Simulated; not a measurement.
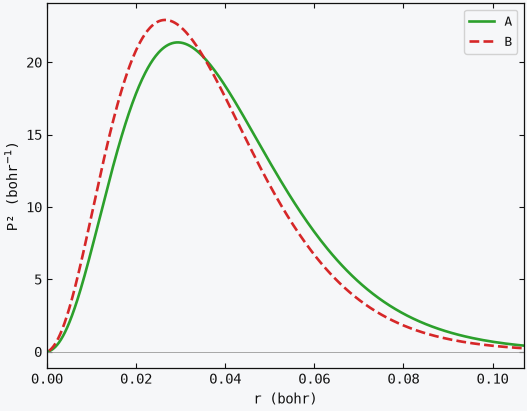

Two nuclei with the same 10 electrons, [Ne], were computed: Md⁹¹⁺; Sg⁹⁶⁺. Level of theory: Dirac Kohn-Sham, LDA (Slater exchange, Perdew-Wang correlation), spin-unpolarised, spherical densities, finite nucleus. Computed with the in-house radial solver.

The plot shows P² of the 2p1/2 orbital in both runs (large components where relativistic).

> Assign A and B.

A is Md⁹¹⁺ (⟨r⟩ = 0.0382 bohr, eigenvalue −37.20 keV); B is Sg⁹⁶⁺ (⟨r⟩ = 0.0347 bohr, eigenvalue −42.53 keV). The larger nuclear charge pulls the orbital in.

Cost: two timed runs behind this took 0.03 s of wall time each, on one thread (processor not recorded).
